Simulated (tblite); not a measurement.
Molecular dynamics, with input and output: C6H14Si (part 1 of 4)

- system: C6H14Si, SMILES C=C(C)C[C@@H](C)[SiH3]
- method: GFN2-xTB Langevin dynamics, gas phase (tblite 0.8.0)

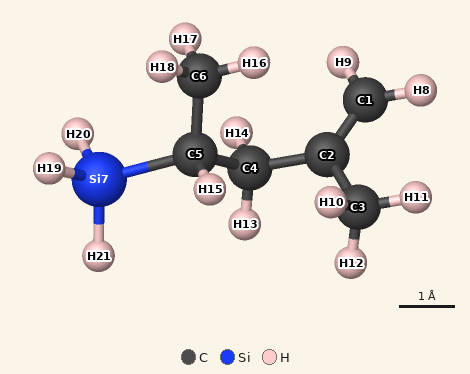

**Figure 1.** The starting structure (ball-and-stick view, seen on its broad side; atoms are numbered from 1 in the order of the input).

Key numbers:

```csv
quantity,value
outcome,finished
mean temperature over the second half,298 K
trajectory,"41 frames kept, 1000 fs"
hardware,"1 CPU thread, shared host"
wall time,52 s
peak memory,0.19 GiB
```

Input:
```
{"job": {"kind": "md", "xc": "GFN2-xTB", "basis": "xTB", "temperature": 300, "steps": 2000, "every": 50}, "charge": 0, "multiplicity": 1}
C     -1.844535    -0.027475     1.728960
C     -1.386473    -0.401195     0.544701
C     -2.265738    -0.446339    -0.668725
C      0.047205    -0.806081     0.337196
C      0.839161     0.192862    -0.521323
C      0.861005     1.568475     0.140386
Si     2.604209    -0.451678    -0.857755
H     -2.871858     0.260969     1.879020
H     -1.211454     0.004464     2.599844
H     -1.952526     0.302489    -1.395662
H     -3.302201    -0.252928    -0.404934
H     -2.199896    -1.422079    -1.148880
H      0.069030    -1.785452    -0.149858
H      0.537527    -0.904295     1.308201
H      0.324060     0.293928    -1.483015
H     -0.151626     1.935432     0.305020
H      1.361914     1.521426     1.105713
H      1.388404     2.288106    -0.482925
H      3.309032     0.500189    -1.718014
H      3.323664    -0.602444     0.408299
H      2.512176    -1.751432    -1.526721
```

The first line tells a small driver script what to run in tblite; the rest is the geometry in Å.

Launch command:
```bash
OMP_NUM_THREADS=1 python <driver script> task.json out
```

What the program printed:
```
t/fs     T/K      E/eV
    0.0   236.0   -590.12308
   25.0   148.9   -589.77558
   50.0   203.6   -589.71395
   75.0   221.6   -589.43124
  100.0   234.0   -589.61009
  125.0   259.2   -589.55307
  150.0   270.3   -589.43065
  175.0   313.1   -589.42933
  200.0   339.6   -589.27751
  225.0   323.0   -589.43265
  250.0   304.7   -589.21637
  275.0   359.7   -589.40500
  300.0   407.3   -589.27475
  325.0   297.9   -589.07795
  350.0   372.5   -589.16864
  375.0   404.7   -589.19692
  400.0   345.0   -588.92224
  425.0   360.6   -589.20365
  450.0   351.4   -589.31478
  475.0   318.0   -589.22448
  500.0   292.6   -589.39031
  525.0   263.4   -589.37285
  550.0   298.2   -589.47917
  575.0   311.0   -589.54040
  600.0   284.3   -589.22517
  625.0   363.1   -589.44741
  650.0   349.6   -589.41283
  675.0   302.1   -589.32344
  700.0   251.9   -589.24399
  725.0   273.8   -589.17999
  750.0   401.7   -589.38712
  775.0   339.9   -589.23738
  800.0   331.0   -589.25037
  825.0   271.7   -589.31107
  850.0   254.9   -589.44166
  875.0   250.6   -589.50105
  900.0   254.3   -589.45230
  925.0   259.2   -589.29569
  950.0   310.5   -589.38073
  975.0   291.0   -589.31198
 1000.0   299.2   -589.29614
```

Trajectory as extended XYZ (Å, eV, eV/Å), 38 of the 41 frames kept, from step=0 to step=40:
```
21
Properties=species:S:1:pos:R:3:forces:R:3 step=0 time_fs=0.0 energy=-590.12308 temperature=236.0
C    -1.8445   -0.0275    1.7290    0.0011   0.0003   0.0006
C    -1.3865   -0.4012    0.5447    0.0002  -0.0068   0.0008
C    -2.2657   -0.4463   -0.6687   -0.0010  -0.0002   0.0009
C     0.0472   -0.8061    0.3372    0.0018   0.0004  -0.0035
C     0.8392    0.1929   -0.5213   -0.0030   0.0074   0.0016
C     0.8610    1.5685    0.1404    0.0006   0.0020  -0.0012
Si    2.6042   -0.4517   -0.8578   -0.0056   0.0018   0.0052
H    -2.8719    0.2610    1.8790    0.0026   0.0003   0.0003
H    -1.2115    0.0045    2.5998   -0.0013   0.0050  -0.0010
H    -1.9525    0.3025   -1.3957   -0.0030   0.0008  -0.0035
H    -3.3022   -0.2529   -0.4049   -0.0046  -0.0002   0.0006
H    -2.1999   -1.4221   -1.1489   -0.0007  -0.0023   0.0012
H     0.0690   -1.7855   -0.1499   -0.0008  -0.0023  -0.0012
H     0.5375   -0.9043    1.3082   -0.0023   0.0009  -0.0022
H     0.3241    0.2939   -1.4830   -0.0007  -0.0034   0.0006
H    -0.1516    1.9354    0.3050    0.0070  -0.0011   0.0050
H     1.3619    1.5214    1.1057   -0.0012   0.0001  -0.0058
H     1.3884    2.2881   -0.4829    0.0046  -0.0035   0.0047
H     3.3090    0.5002   -1.7180    0.0013   0.0023  -0.0007
H     3.3237   -0.6024    0.4083   -0.0004   0.0031   0.0037
H     2.5122   -1.7514   -1.5267    0.0055  -0.0045  -0.0060
21
Properties=species:S:1:pos:R:3:forces:R:3 step=1 time_fs=25.0 energy=-589.77558 temperature=148.9
C    -1.8463   -0.0922    1.7709   -0.1999  -0.3152  -2.9511
C    -1.3767   -0.3965    0.5337   -1.3755  -0.0585   1.6640
C    -2.2153   -0.4259   -0.7233   -1.0556   0.1570   0.4262
C     0.0376   -0.7857    0.4139    1.1954   0.1656   0.1456
C     0.8218    0.1866   -0.4797    0.1528  -0.1110   0.0804
C     0.8834    1.5712    0.1695   -0.2669  -0.0964   1.1152
Si    2.5731   -0.4541   -0.9105    0.3961   0.2653   0.6165
H    -2.8703    0.1743    1.8739   -0.4925   0.1584   0.2692
H    -1.2314   -0.0708    2.6152    0.6014   0.0030   0.8415
H    -1.9311    0.4360   -1.3298   -0.0833  -0.1604  -0.1138
H    -3.3227   -0.3348   -0.5111    1.1959  -0.0079  -0.0125
H    -2.0991   -1.3456   -1.3154    0.2612   0.3272   0.3156
H     0.1268   -1.8237    0.0432    0.0429   0.3817   0.1954
H     0.5120   -0.6698    1.4172   -0.2656  -0.5984  -0.5559
H     0.3475    0.2852   -1.4476   -0.5088   0.0361  -0.2535
H    -0.0957    2.0736    0.4018    0.7127  -0.8013  -0.3845
H     1.4361    1.5001    1.1354   -0.3831   0.0852  -0.5993
H     1.4401    2.2100   -0.4759    0.3545   0.6467  -0.3804
H     3.0567    0.3724   -2.0047    0.1296   0.1950  -0.1620
H     3.4425   -0.2302    0.2865   -0.2639  -0.2171  -0.4230
H     2.6305   -1.8287   -1.4049   -0.1474  -0.0551   0.1664
21
Properties=species:S:1:pos:R:3:forces:R:3 step=2 time_fs=50.0 energy=-589.71395 temperature=203.6
C    -1.8952   -0.1236    1.8074    0.1523  -0.3122   0.8043
C    -1.3838   -0.4717    0.6442    0.4543   0.3584  -1.5012
C    -2.1814   -0.4157   -0.6681    0.5837  -0.2489   0.1097
C     0.0614   -0.8021    0.3845    0.6889  -0.1073  -0.5128
C     0.8238    0.2149   -0.5405   -0.8336  -0.1473   0.1217
C     0.9000    1.5623    0.1466   -0.7461   0.3833   0.7342
Si    2.5699   -0.4080   -0.9516    0.4303  -0.0566   0.2074
H    -2.9683    0.0936    1.8221    0.6198   0.0133   0.5707
H    -1.2658   -0.1635    2.7435   -1.0974   0.2109  -1.1545
H    -1.9264    0.5213   -1.2061   -0.1670  -0.6558   0.2458
H    -3.2410   -0.4230   -0.4798   -0.3558   0.1057   0.1319
H    -1.9652   -1.2975   -1.3232    0.0358   0.8032   0.5463
H     0.0625   -1.7702   -0.1661    0.1574   0.3450   0.5629
H     0.6780   -0.8703    1.3061   -0.6219  -0.1813  -0.3851
H     0.2476    0.3531   -1.4829    0.2412  -0.1335   0.5070
H    -0.1000    1.9708    0.3603    0.1263  -0.2174  -0.1026
H     1.4163    1.5476    1.1121    0.0160  -0.3132  -0.2297
H     1.3946    2.2810   -0.4660    0.4372   0.4831  -0.5063
H     3.0782    0.1345   -2.2630   -0.2911  -0.3876   0.6187
H     3.4665    0.0411    0.1494   -0.1158  -0.0613  -0.3669
H     2.4244   -1.8664   -0.7574    0.2855   0.1194  -0.4014
21
Properties=species:S:1:pos:R:3:forces:R:3 step=3 time_fs=75.0 energy=-589.43124 temperature=221.6
C    -1.8065   -0.1877    1.8165   -1.5883   1.0224   1.8823
C    -1.3171   -0.3798    0.6433    1.4953  -0.9710  -2.4817
C    -2.2188   -0.3529   -0.5321   -0.4213   0.1568  -1.0631
C     0.0967   -0.8296    0.3451    0.0243  -0.0346  -1.1569
C     0.8341    0.1913   -0.5652   -1.7167  -0.2081  -0.4694
C     0.7761    1.5178    0.1317   -1.2037   1.3792   0.2184
Si    2.5715   -0.3991   -0.9736    0.1187   0.3216  -0.7045
H    -2.8722    0.1203    1.9386    1.1155  -0.3431   0.1610
H    -1.1519   -0.1791    2.6479    0.0600  -0.0656   0.8769
H    -2.3504    0.6470   -1.0343    0.3636  -1.0082   0.5035
H    -3.1602   -0.6629   -0.1323   -0.9952   0.0917  -0.1217
H    -1.9518   -1.1289   -1.2625    0.1402   0.5091  -0.0384
H     0.0932   -1.7548   -0.2913   -0.2537   0.3537   0.9693
H     0.6695   -0.9768    1.2512    0.0256  -0.1821   0.2016
H     0.1930    0.2593   -1.5210    0.9557  -0.0260   1.0949
H    -0.2454    1.7879    0.4834    0.1768  -0.2707  -0.7409
H     1.2831    1.5425    1.0520    1.2064  -0.4518   1.1851
H     1.1452    2.3827   -0.4052    0.0964  -0.0802  -0.5850
H     2.7343   -0.0633   -2.3703    0.1644   0.2363  -0.4927
H     3.5844    0.2649   -0.2100    0.3615   0.3172   0.4766
H     2.8563   -1.8023   -0.9620   -0.1256  -0.7468   0.2847
21
Properties=species:S:1:pos:R:3:forces:R:3 step=4 time_fs=100.0 energy=-589.61009 temperature=234.0
C    -1.6730   -0.1561    1.9023    1.5783  -0.8847  -1.4983
C    -1.3526   -0.4595    0.6436    0.7061  -0.2388   0.8009
C    -2.2850   -0.3855   -0.5143   -0.1041   0.2935   0.4173
C     0.0857   -0.8633    0.3377   -0.4804  -0.1595  -0.5367
C     0.7733    0.1461   -0.5698    0.6677   0.4718  -0.3390
C     0.6518    1.5068    0.1191    1.4683   0.9620   0.4746
Si    2.6364   -0.3197   -1.0278   -0.9756  -0.4109   0.9381
H    -2.6561   -0.0194    2.1334   -2.1632   0.6907   0.8113
H    -0.9397   -0.2079    2.6733    0.1161   0.0389   0.3666
H    -2.2632    0.6082   -0.9433    0.1581   0.1499  -0.2522
H    -3.3178   -0.6115   -0.3226   -0.4551   0.0150   0.6666
H    -1.9724   -1.1164   -1.2036    0.4745  -0.6455  -1.2264
H     0.1338   -1.8751   -0.1116   -0.1968   0.4226   0.1737
H     0.6293   -0.8730    1.2561    0.3528  -0.2473   0.7425
H     0.2419    0.1340   -1.5218   -0.1982   0.3306  -0.1076
H    -0.3045    1.7429    0.5374   -0.8224  -0.1555  -0.2472
H     1.3091    1.5679    1.0095   -0.0296  -0.4646  -0.3001
H     0.9805    2.3924   -0.4517   -0.2246  -0.5972  -0.3653
H     2.9520    0.0597   -2.3960    0.0372   0.0610  -0.0639
H     3.5579    0.2585   -0.0321   -0.1080  -0.0201  -0.2331
H     2.6237   -1.8005   -0.8340    0.1992   0.3880  -0.2218
21
Properties=species:S:1:pos:R:3:forces:R:3 step=5 time_fs=125.0 energy=-589.55307 temperature=259.2
C    -1.6310   -0.1199    1.8821    0.3519  -0.2425   0.7629
C    -1.3306   -0.5585    0.6565    0.5043   0.6836   1.2627
C    -2.2706   -0.4678   -0.4919   -0.9593  -0.8888   0.5624
C     0.0964   -0.8999    0.3254    0.6896   0.8397   1.2854
C     0.7747    0.1641   -0.5347    0.3141   0.2806  -0.7018
C     0.6479    1.5327    0.1158    2.3017   0.5987   0.8626
Si    2.5890   -0.2827   -1.0352    0.3011   0.1046  -0.3350
H    -2.6253    0.2855    2.0898    0.4352  -0.3410   0.1113
H    -0.9132   -0.1853    2.7741   -1.1346   0.2071  -1.6014
H    -2.1624    0.4721   -0.9422    0.4386   1.2180  -1.0076
H    -3.3378   -0.5042   -0.2400    0.2347  -0.1723   0.4934
H    -2.1091   -1.2752   -1.1853    0.2681  -0.1403  -0.4063
H     0.1425   -1.8272   -0.1813    0.1569  -1.0986  -0.3839
H     0.7285   -0.9056    1.2529   -0.7801  -0.4886  -0.4495
H     0.2655    0.1713   -1.4859   -0.5540   0.2591  -0.5117
H    -0.3382    1.8452    0.3226   -1.0963  -0.0211   0.2702
H     1.2473    1.5518    1.0691   -0.8071  -0.3386  -0.4533
H     1.1244    2.3774   -0.4020   -0.1350  -0.4901  -0.6193
H     3.0191    0.2775   -2.4050   -0.4704  -0.3990   0.9078
H     3.4530    0.3700   -0.0439    0.0492  -0.1392  -0.0214
H     2.7775   -1.7683   -1.0340   -0.1085   0.5686  -0.0277
21
Properties=species:S:1:pos:R:3:forces:R:3 step=6 time_fs=150.0 energy=-589.43065 temperature=270.3
C    -1.6114   -0.0728    1.8114   -1.5567   0.8690   2.3521
C    -1.2509   -0.5409    0.6513   -0.3153  -0.5120  -0.7244
C    -2.2265   -0.6907   -0.4920   -1.0234   0.9480   0.8838
C     0.1429   -0.9242    0.3263    0.6534   0.1394   1.2939
C     0.6949    0.1976   -0.5254    1.3498  -0.8060  -0.6589
C     0.7588    1.5274    0.1578   -0.8156   0.7243   1.4584
Si    2.4968   -0.2001   -1.0269    0.6792   0.1152   0.4223
H    -2.6521    0.2366    2.1644    1.3428  -0.4871  -1.0186
H    -0.9141    0.0283    2.6363    0.0974  -0.0529  -0.2638
H    -2.2453    0.1924   -1.1432    0.4678  -0.3760  -0.1183
H    -3.1936   -0.6283    0.0030   -0.4155  -0.2204  -0.1074
H    -2.2171   -1.6122   -1.0520    0.5043  -0.0739  -0.1027
H     0.0334   -1.8636   -0.1841    0.5858  -0.4411  -0.5220
H     0.8573   -1.0707    1.2036   -1.1957   0.1406  -0.6841
H     0.0702    0.2586   -1.4115   -0.0322   0.2265  -0.2324
H    -0.2089    2.0367    0.2051   -0.1515  -0.3141   0.2960
H     1.2092    1.5402    1.1697   -0.5190  -0.5964  -0.2915
H     1.3700    2.2119   -0.3464    0.9956   0.8829  -1.2355
H     2.7813    0.4855   -2.2596    0.1187   0.5160  -0.3882
H     3.5010    0.1714    0.0366   -0.5971  -0.0500  -0.4147
H     2.8233   -1.5621   -1.3623   -0.1729  -0.6320   0.0559
21
Properties=species:S:1:pos:R:3:forces:R:3 step=8 time_fs=200.0 energy=-589.27751 temperature=339.6
C    -1.6528   -0.1571    1.8782    1.5415   0.5585   1.2296
C    -1.2733   -0.6106    0.7014    1.0285   0.7518  -0.5539
C    -2.2857   -0.8650   -0.3743   -0.3076  -0.2725  -0.0255
C     0.1919   -0.7701    0.2770   -1.1961  -0.8207  -1.4598
C     0.7447    0.4454   -0.6087    0.4025  -3.7903   0.6569
C     0.7748    1.5875    0.3199    0.4243   2.1519  -0.0727
Si    2.5033   -0.2240   -1.1531   -0.1545   0.8917   0.8876
H    -2.6741   -0.2056    2.0631   -1.5121   0.3681   0.5716
H    -1.0192    0.2547    2.7311   -0.6612  -0.9868  -1.4129
H    -2.1723   -0.2319   -1.2344    0.4523   0.6099  -0.2647
H    -3.3428   -0.7892   -0.1288    0.1134   0.1756   0.6930
H    -2.1547   -1.8514   -0.7460    0.1925  -1.1203  -0.3587
H     0.1935   -1.7528   -0.3161    0.2450   1.2183   0.4854
H     0.8044   -0.9430    1.1427    0.2456   0.1644   0.3606
H     0.1152    0.3916   -1.4842   -0.3481   0.9787  -0.1558
H    -0.1805    1.9714    0.6723   -0.4221  -0.1944  -0.4149
H     1.2508    1.2508    1.2437    0.5005   0.4085  -0.2911
H     1.2877    2.4737   -0.1650   -0.2084  -0.8890   0.8004
H     3.2386    0.8097   -1.8479    0.1067   0.3441  -0.2409
H     3.3004   -0.5210    0.0571   -0.2080  -0.0416  -0.1452
H     2.4699   -1.3739   -2.0084   -0.2348  -0.5060  -0.2891
21
Properties=species:S:1:pos:R:3:forces:R:3 step=9 time_fs=225.0 energy=-589.43265 temperature=323.0
C    -1.6705   -0.3489    1.8852   -1.8102   0.8274   1.4075
C    -1.3102   -0.5095    0.6425    1.2706  -1.1798  -0.7015
C    -2.2570   -0.9351   -0.4139   -1.0024  -0.4174   0.6661
C     0.1488   -0.7021    0.3058   -0.2830  -1.3162  -0.3005
C     0.7978    0.4191   -0.4599    1.1420  -0.5559   0.3799
C     0.9213    1.7000    0.3688    0.1755  -0.4912   0.0529
Si    2.4496   -0.2071   -1.2101    0.6462  -0.1047   0.9239
H    -2.7578   -0.2077    2.1299    1.1903  -0.3063  -0.0518
H    -0.9773   -0.2330    2.7061   -0.1128   0.1422  -0.1680
H    -2.0246   -0.6159   -1.3864    0.4837   0.6430  -1.1719
H    -3.2441   -0.5901   -0.1501   -0.4586   0.2426  -0.0578
H    -2.3468   -2.0271   -0.4689    0.3199   0.0592   0.2104
H     0.2240   -1.6573   -0.2847   -0.0532   0.6903   0.3051
H     0.7086   -0.8729    1.2024    0.3082  -0.0810   0.7324
H     0.2138    0.4991   -1.3460   -0.8648   1.0243  -0.6637
H     0.0029    1.9563    0.8257   -1.6549   0.4529  -0.2505
H     1.4802    1.6029    1.3285    0.7982  -0.1099  -1.3058
H     1.2217    2.4702   -0.3408    0.3610   0.2122   0.7326
H     3.1505    0.9359   -1.7930    0.0971  -0.0108   0.1005
H     3.2537   -1.0196   -0.2180   -0.3298   0.6018  -0.3842
H     2.1752   -1.1501   -2.2618   -0.2226  -0.3229  -0.4558
21
Properties=species:S:1:pos:R:3:forces:R:3 step=10 time_fs=250.0 energy=-589.21637 temperature=304.7
C    -1.7220   -0.3794    1.9650   -0.7787  -0.3975  -1.5478
C    -1.3615   -0.6263    0.7063    1.6599  -0.3869  -0.8341
C    -2.2096   -0.9041   -0.5294   -0.8088   0.4827  -0.5877
C     0.1782   -0.7370    0.4046   -1.2181  -0.3527   0.3617
C     0.7728    0.4018   -0.4401    1.2123  -0.0925   0.7823
C     1.0578    1.7235    0.4194   -3.1223  -2.3846   0.1042
Si    2.4095   -0.1646   -1.2924   -0.8940   0.3984  -0.9681
H    -2.7437   -0.3622    2.2729   -0.5106   0.0864  -0.0272
H    -1.0371   -0.2336    2.7484    0.7662   0.1459   0.4943
H    -1.7685   -0.5295   -1.5067   -0.0634  -0.4485   1.3513
H    -3.1714   -0.3774   -0.4576    0.1618   0.0660   0.2049
H    -2.5291   -1.9563   -0.7286    0.7901   0.5396   0.5780
H     0.3059   -1.7036   -0.1217    0.0152   0.4131   0.1561
H     0.6506   -0.8257    1.3837    0.3321   0.0993  -0.1828
H     0.0570    0.5069   -1.2574   -0.0652   0.9742   0.2527
H     0.1038    1.8051    1.0131    0.5944   0.6177  -0.6662
H     1.7943    1.7093    1.1985    0.7933  -0.4499  -0.3951
H     1.1615    2.4770   -0.3018    0.2471   1.2333  -0.3382
H     3.2329    1.0099   -1.6887   -0.3189  -0.3616  -0.0951
H     3.0987   -0.8270   -0.2556    0.7599  -0.7493   0.7062
H     1.9817   -1.0752   -2.4440    0.4477   0.5667   0.6505
21
Properties=species:S:1:pos:R:3:forces:R:3 step=11 time_fs=275.0 energy=-589.40500 temperature=359.7
C    -1.8211   -0.3697    1.8787    2.4250  -0.4687  -0.5496
C    -1.2389   -0.6789    0.7060    0.4977   0.3443   1.4966
C    -2.0945   -0.7649   -0.4685   -1.2694   0.7372  -2.6021
C     0.2577   -0.8386    0.4268   -1.1100  -0.0803   0.2937
C     0.6978    0.3573   -0.4231    2.0248   0.5428   0.1779
C     1.0475    1.5983    0.4879   -1.9589  -0.6970  -0.0207
Si    2.3275   -0.0949   -1.3156    0.4746  -0.2997  -0.4781
H    -2.8544   -0.2253    1.8824   -1.1381   0.2000   0.3667
H    -1.2458   -0.2838    2.8067   -0.4160  -0.0374  -0.4576
H    -1.5286   -0.5224   -1.4322   -0.8170  -0.3256   1.1595
H    -2.9721   -0.0351   -0.4194    1.0578  -0.9697  -0.0480
H    -2.5095   -1.7683   -0.6347    0.0689   0.1804   0.2142
H     0.4119   -1.7366   -0.1988   -0.1352   0.0941   0.5258
H     0.7932   -0.9331    1.3917   -0.0535   0.1205  -0.6914
H    -0.0383    0.5006   -1.2481    0.3751   0.6437   1.0060
H     0.1321    1.7011    1.1350    0.7902   0.6115  -0.5778
H     1.8659    1.4180    1.1828    0.0624  -0.3242  -0.3275
H     1.2880    2.5012   -0.0882   -0.4092  -0.3617   0.2242
H     3.1318    0.9785   -1.8956   -0.2079   0.3102   0.0825
H     3.2993   -0.8280   -0.5097   -0.1095  -0.0716   0.2777
H     2.0179   -0.9531   -2.4580   -0.1518  -0.1488  -0.0720
21
Properties=species:S:1:pos:R:3:forces:R:3 step=12 time_fs=300.0 energy=-589.27475 temperature=407.3
C    -1.7565   -0.4050    1.8265   -1.1243   0.4462  -0.0174
C    -1.2095   -0.6210    0.6381    0.1051   0.1200   1.8088
C    -2.0488   -0.7249   -0.5397   -1.6736   0.3001  -0.0240
C     0.2497   -0.8235    0.4740   -0.2388  -0.8411  -0.4312
C     0.7356    0.3901   -0.3059    1.6574  -1.3723  -1.2781
C     1.0066    1.5033    0.6295    0.9709   1.7000  -0.1178
Si    2.2918   -0.0976   -1.3854   -0.4738   0.6614   1.3690
H    -2.8602   -0.1529    1.9124    1.6169  -0.4576   0.1325
H    -1.1312   -0.4440    2.6994   -0.3132   0.2007   0.2581
H    -1.5305   -0.7619   -1.4362    1.1388   0.4673  -1.7455
H    -2.8413    0.0508   -0.5777    0.3623  -0.6291   0.0124
H    -2.4527   -1.7120   -0.4805   -1.0681  -0.6709   0.0540
H     0.4193   -1.6836   -0.1791   -0.1011  -0.3513   0.1291
H     0.7241   -1.0551    1.4435    0.0820   0.5882  -0.5193
H    -0.0166    0.6346   -1.0772    0.0475   0.3070   0.6681
H     0.0360    1.6798    1.0898    0.5116   0.5132   0.7114
H     1.8915    1.3553    1.3307   -1.5028  -0.2187  -0.5962
H     1.3220    2.3848    0.0191   -0.4827  -0.2552   0.5775
H     2.7447    1.2112   -1.8630    0.2698  -0.2409  -0.1255
H     3.0879   -0.8228   -0.3891    0.3237   0.1066  -0.2648
H     1.8610   -1.0009   -2.4059   -0.1077  -0.3735  -0.6010
```
